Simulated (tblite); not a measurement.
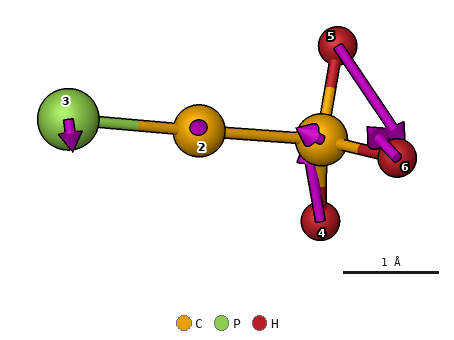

A relaxation of C$_{2}$H$_{3}$P. The starting structure is drawn; purple arrows show the displacements, 20 times their true length. The two geometries are superimposed by the best rigid fit.

A ball-and-stick model, seen at a tilt.

All numbers below come from tblite, GFN2-xTB geometry optimisation, gas phase. 

### Atoms of which element are displaced furthest, and by how much?

Hydrogen: up to 0.065 Å, against 0.019 Å for carbon.

### Describe the change and its energy.

Over 16 geometry steps the energy falls by 0.067 eV. The atom that moves furthest after the best rigid fit is an H atom (0.065 Å). Largest moves by element: H 0.065 Å, C 0.019 Å, P 0.018 Å. Near-neighbour distances that change, for instance: C–H 1.126 → 1.092 Å, C–C 1.453 → 1.440 Å, C–P 1.561 → 1.552 Å. Bond angles that change, for instance: C–C–H 106.6° → 110.3°, H–C–H 112.3° → 108.6°, H–C–H 110.6° → 108.6°.
